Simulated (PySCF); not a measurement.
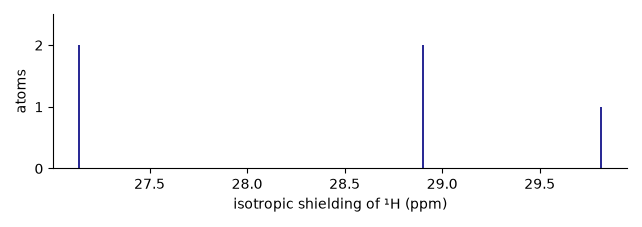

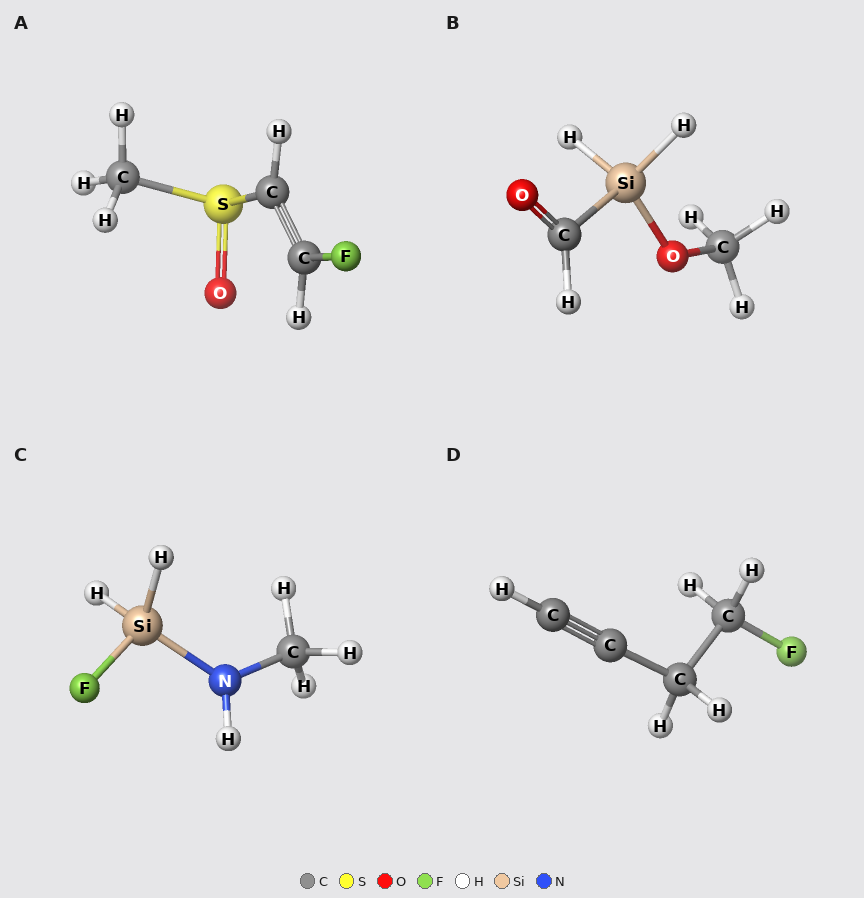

The sticks are computed shieldings of one of the molecules, for one fixed geometry (PBE0-D3(BJ)/def2-SVP) with near-equal lines merged to their mean. Low shielding means a high chemical shift. Method: GIAO PBE0/6-311+G(2d,p) NMR shielding, non-relativistic, gas phase (PySCF 2.14.0).

> Which molecule gives this pattern?

D, `C#CCCF`. Its 5 H atoms give lines at 27.14 (2 atoms), 28.90 (2 atoms), 29.81 ppm.

Cost: 4 timed runs behind this (PBE0/6-311+G(2d,p) NMR shielding; inputs of 10 to 11 atoms) needed 9.9 to 18 s of wall time each, on one thread (processor not recorded).
